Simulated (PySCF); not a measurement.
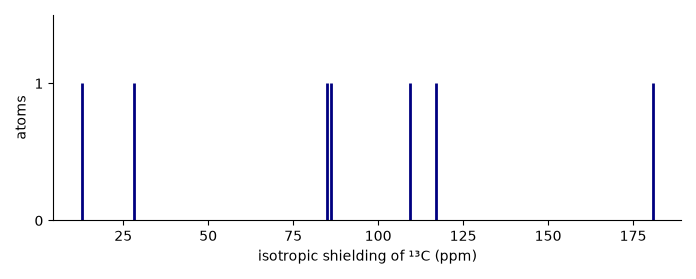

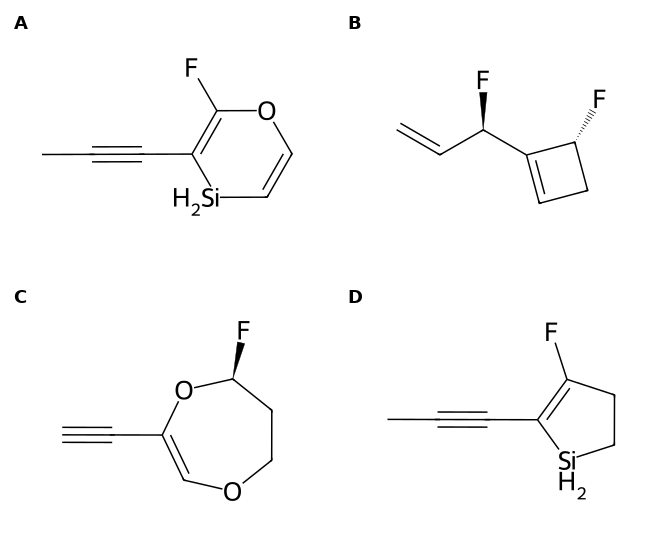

The sticks are computed shieldings of one of the molecules, for one fixed geometry (GFN2-xTB) with near-equal lines merged to their mean. Low shielding means a high chemical shift. Method: GIAO PBE0/pcSseg-1 NMR shielding, non-relativistic, gas phase (PySCF 2.14.0).

### Match the spectrum to a structure.

A, `CC#CC1=C(F)OC=C[SiH2]1`. Its 7 C atoms give lines at 12.8, 28.3, 85.1, 86.2, 109.4, 117.1, 180.8 ppm.

The geometry is semi-empirical. Around Si such bond lengths and angles can be off by a tenth of an ångström or more and by several degrees, and values that hang on the shape move with them.

Timing: 4 timed runs behind this (PBE0/pcSseg-1 NMR shielding; inputs of 17 to 18 atoms) took 60 to 85 s of wall time each, on one thread of Arm Neoverse N1. The hosts were shared with other jobs.
